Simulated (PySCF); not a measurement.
NMR shielding calculation, with input and output: C5H6F2O

- system: C5H6F2O
- method: GIAO PBE0/pcSseg-1 NMR shielding, non-relativistic, gas phase (PySCF 2.14.0)

The geometry comes from this level: GFN2-xTB, NEB image 0 of 0 to 8. It belongs to a series of runs on one base structure; here: NEB image 0 of 0 to 8. Figures and captions count atoms from 1; the log counts them from 0 in places.

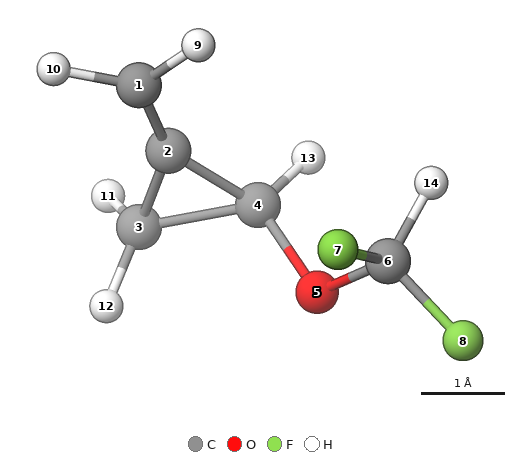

The input geometry (ball-and-stick view, seen at a tilt; atoms are numbered from 1 in the order of the input). Bond lengths as drawn: C–C 1.31 to 1.51 Å, C–F 1.34 to 1.36 Å, C–H 1.08 to 1.11 Å and C–O 1.34 to 1.42 Å.

**Input**
```
{"job": {"kind": "nmr", "xc": "PBE0", "basis": "pcSseg-1", "pop": false}, "charge": 0, "multiplicity": 1}
C      1.756400     0.723400     0.764900
C      1.037200    -0.241300     0.253500
C      0.930600    -1.427400    -0.599000
C     -0.291800    -0.849200     0.080500
O     -1.254200    -0.229700    -0.755800
C     -1.819700     0.876700    -0.241000
F     -1.061100     1.988000    -0.456600
F     -2.981200     1.102100    -0.871700
H      1.318600     1.494400     1.377500
H      2.817000     0.788300     0.585500
H      1.301400    -2.379900    -0.249700
H      1.007100    -1.287400    -1.667200
H     -0.748900    -1.389300     0.907000
H     -2.012000     0.830700     0.849800
```

The first line tells a small driver script what to run in PySCF; the rest is the geometry in Å.

Launch command:
```bash
OMP_NUM_THREADS=1 python <driver script> task.json out
```

**Log**
```
coarse grid: 12408 points
cycle   1  E = -468.2310585379  dE =  1.429e+00  |g| = 8.605e-01  |ddm| = 3.401e+00
cycle   2  E = -468.1298945992  dE =  1.012e-01  |g| = 1.200e+00  |ddm| = 1.146e+00
cycle   3  E = -468.3597737040  dE = -2.299e-01  |g| = 5.750e-02  |ddm| = 6.706e-01
cycle   4  E = -468.3602051191  dE = -4.314e-04  |g| = 3.585e-02  |ddm| = 7.449e-02
cycle   5  E = -468.3604973448  dE = -2.922e-04  |g| = 1.039e-02  |ddm| = 3.644e-02
cycle   6  E = -468.3605195801  dE = -2.224e-05  |g| = 3.804e-03  |ddm| = 9.418e-03
cycle   7  E = -468.3605231108  dE = -3.531e-06  |g| = 4.979e-04  |ddm| = 3.305e-03
final grid: 122688 points
cycle   8  E = -468.4319883662  dE = -4.530e-05  |g| = 1.064e-02  |ddm| = 3.111e-02
cycle   9  E = -468.4319717762  dE =  1.659e-05  |g| = 1.463e-02  |ddm| = 1.644e-02
cycle  10  E = -468.4320096622  dE = -3.789e-05  |g| = 1.287e-03  |ddm| = 9.712e-03
cycle  11  E = -468.4320100024  dE = -3.402e-07  |g| = 2.649e-04  |ddm| = 1.074e-03
cycle  12  E = -468.4320100113  dE = -8.906e-09  |g| = 1.434e-04  |ddm| = 2.374e-04
cycle  13  E = -468.4320100152  dE = -3.964e-09  |g| = 2.684e-05  |ddm| = 1.205e-04
cycle  14  E = -468.4320100154  dE = -1.336e-10  |g| = 1.195e-05  |ddm| = 2.668e-05
```

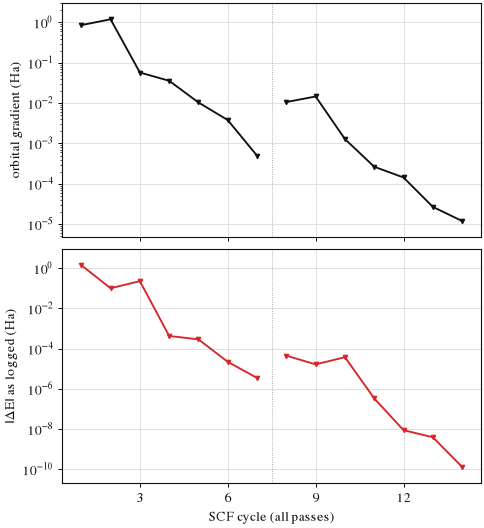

Convergence of the self-consistent field: orbital gradient and size of the energy change against the SCF cycle. The dotted line marks the change from a coarse to the final integration grid. The first 7 cycles use a coarse grid, the final grid takes over at cycle 8, and the field converges after 14 cycles in all.

```
converged SCF energy = -468.4320100154

GIAO shielding tensors (ppm)
atom      isotropic    diamagn.    paramagn.     s11        s22        s33       span
  0 C       69.327     254.980    -185.653    -34.568     71.805    170.744    205.312
  1 C       48.870     263.582    -214.712    -43.932     -1.467    192.010    235.941
  2 C      172.899     254.694     -81.795    147.405    161.115    210.177     62.772
  3 C      133.366     246.021    -112.655     86.868    107.345    205.886    119.017
  4 O      209.399     398.114    -188.715    172.596    201.946    253.653     81.057
  5 C       61.039     238.426    -177.387     40.647     66.252     76.220     35.573
  6 F      264.020     475.902    -211.883    182.508    256.329    353.221    170.713
  7 F      269.867     467.790    -197.923    179.383    287.485    342.733    163.350
  8 H       25.418      31.728      -6.310     22.700     24.009     29.547      6.847
  9 H       25.636      28.719      -3.083     23.559     23.874     29.476      5.917
 10 H       30.152      30.124       0.028     25.226     25.954     39.275     14.049
 11 H       30.063      30.793      -0.730     25.149     27.555     37.484     12.335
 12 H       27.792      30.486      -2.694     22.496     26.417     34.463     11.967
 13 H       25.334      28.648      -3.314     23.006     24.355     28.640      5.634
```

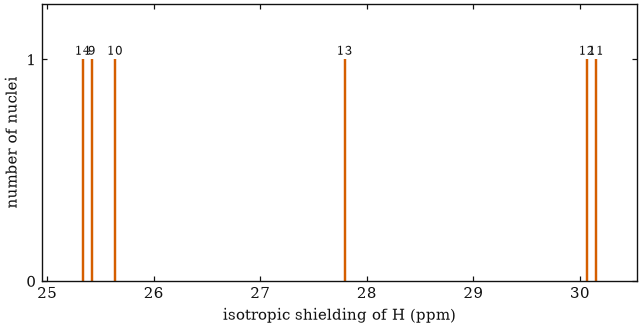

Isotropic shieldings of the hydrogen nuclei in this fixed geometry, labelled by atom number; shielding grows to the right, so chemical shift grows to the left. The least shielded is H14 (25.3 ppm), the most shielded H11 (30.2 ppm).

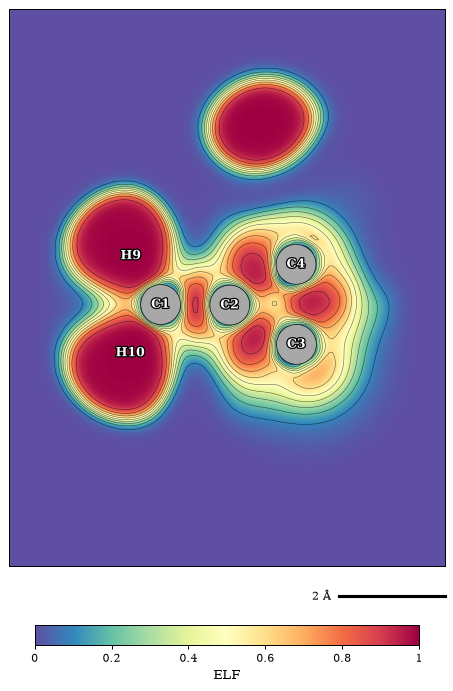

Electron localisation function on the plane of atoms H9, C1 and H10. Grey discs, where drawn, cover atomic cores. Atoms in the plane: C and H. C–C (1.31 Å): the ELF peaks at about 0.90 between the atoms; a double or triple bond. C–C (1.46 Å): the ELF peaks at about 0.90 between the atoms, which marks a shared electron pair. C–C (1.51 Å): the ELF peaks at about 0.90 between the atoms (localised, shared-pair bonding).

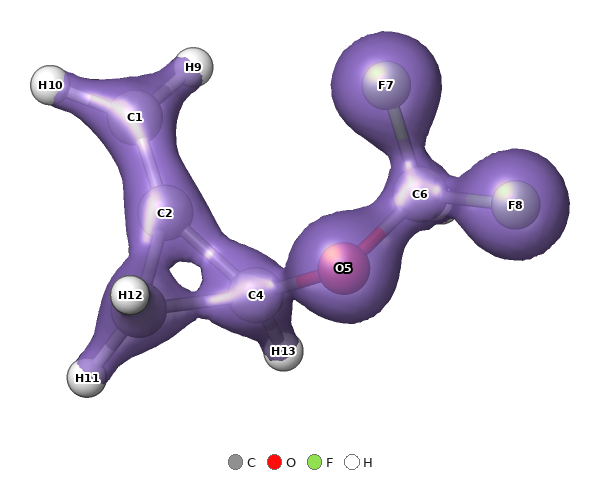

Isosurface of the electron density at 1.5 e/Å³ (purple), seen at a tilt. At this value the surface is in one piece. On the grid the lowest density along these lines, outside the cores, is 2.3 e/Å³ (C–C, 1.31 Å), 1.9 e/Å³ (C–F, 1.34 Å), 2.2 e/Å³ (C–O, 1.34 Å) and 1.9 e/Å³ (C–H, 1.08 Å).

**Key numbers**

| quantity | value |
| --- | --- |
| outcome | converged |
| total energy | −468.432010 hartree |
| HOMO | −8.05 eV |
| LUMO | −0.50 eV |
| dipole moment | 3.08 D |
| isotropic shielding, C | 48.9 to 172.9 ppm |
| isotropic shielding, O | 209.4 ppm |
| isotropic shielding, F | 264.0 to 269.9 ppm |
| isotropic shielding, H | 25.3 to 30.2 ppm |
| hardware | 1 CPU thread, shared host |
| wall time | 65 s |
| peak memory | 0.74 GiB |

Hardware used: one thread of Intel Xeon at 2.5 GHz. The machine was shared with other jobs.
